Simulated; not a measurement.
The crystal is AlP (honeycomb monolayer).

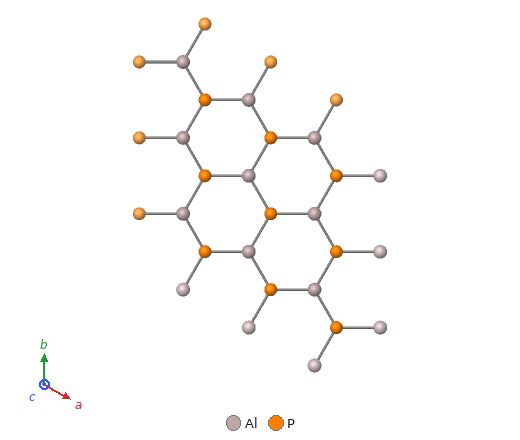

The structure (aluminium light grey, phosphorus orange). 3×3×1 cells are drawn. Some periodic images of atoms are drawn too.

The cell holds 2 atoms: 1 Al and 1 P. Its edges and angles: a = 3.894 Å, b = 3.894 Å, c = 23.200 Å, α = 90.0°, β = 90.0°, γ = 120.0°. Vacuum lies along c.

```xyz
2
Lattice="3.8935 0.0000 0.0000 -1.9468 3.3719 0.0000 0.0000 0.0000 23.2000" Properties=species:S:1:pos:R:3
Al    0.0000    2.2479   11.5909
P     1.9468    1.1240   11.6091
```

The structure was relaxed with LDA. The runs that relaxed it are not among those shown.

Gaps computed with an electronic-structure code without a self-energy: LDA 2.27 eV, HSE06 3.28 eV and PBE0 4.01 eV.

Question: What gap should G0W0 on LDA give (6×6×1 mesh, 590 empty bands, screening to 90 eV, PAW set soft_1 files)?

About 4.08 eV: on its mesh the run moves the gap from 2.27 eV by +1.81 eV. Among the scalar-relativistic levels given, PBE0 is nearest (−0.07 eV). Bands and cutoff are finite, so the gap is not at the basis limit. The miss can reach some tenths of an eV and take either sign; the mesh is an error of its own. The mesh in the plane is coarse for a sheet; gap and any exciton binding can still move on denser ones.

Measured cost of this study's runs, whether or not they are used above (AlP, 2 atoms, cutoff 420 eV), all on 4 threads of Arm Neoverse V2, shared host:

| run | level | k-mesh | empty bands | screening cutoff | frequencies | wall time |
| --- | --- | --- | --- | --- | --- | --- |
| SCF and bands | LDA | 6×6×1 | – | – | – | 1.8 s |
| G0W0 | LDA | 6×6×1 | 590 | 90 eV | contour deformation | 4.1 min |
| SCF and bands | HSE06 | 3×3×1 | – | – | – | 5.1 s |
| SCF and bands | PBE0 | 3×3×1 | – | – | – | 5.1 s |

[Paths, hosts, dates, memory and timing lines, banners, echoed tables and standing remarks are left out of the program output.]

[Logs are printed without paths, hosts, clocks, repeated set-up lines and the standing remarks that a program may print on its own settings, such as how far it seeks lower states.]

[Runs of the session that timed out or met a known fault of the program may be left out.]

[Cells called generated may have been cut or substituted from an entry of the Crystallography Open Database or the Materials Project.]

[Hosts, paths, dates, database ids (printed as entryN), source tags and the programs' standing remarks are cut or masked in the printed files.]
